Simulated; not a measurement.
# Au/LiF/Al, plane by plane

A film of LiF between Au and Al, with empty space beyond the electrodes. The atoms were relaxed with PBE.

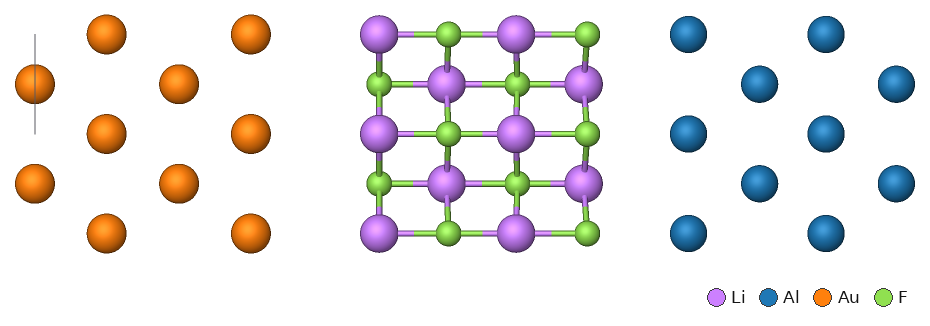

LiF has the rock-salt structure here. Left to right the picture shows four planes of Au, four planes that hold Li and F, and four planes of Al. From its first to its last plane the LiF film measures 6.03 Å. Next to it the electrodes' nearest planes stand 3.75 Å away on the left and 3.01 Å on the right. To share one net in the plane, the materials are stretched (+) or compressed (−) along the interface: Au by −1.1 %, LiF by +1.1 % and Al by +1.9 %.

| plane | atoms | distance to the next (Å) |
| --- | --- | --- |
| 1 | 1 Au | 2.10 |
| 2 | 1 Au | 2.12 |
| 3 | 1 Au | 2.10 |
| 4 | 1 Au | 3.75 |
| 5 | 1 F and 1 Li | 2.00 |
| 6 | 1 F and 1 Li | 2.02 |
| 7 | 1 F and 1 Li | 2.01 |
| 8 | 1 F and 1 Li | 3.01 |
| 9 | 1 Al | 2.08 |
| 10 | 1 Al | 1.94 |
| 11 | 1 Al | 2.06 |
| 12 | 1 Al |  |

The run (relaxation of atoms, PBE, LiAlAuF, 16 atoms, k-mesh 8×8×1, cutoff 420 eV) took 91 s on 4 threads of Arm Neoverse V1, shared host.
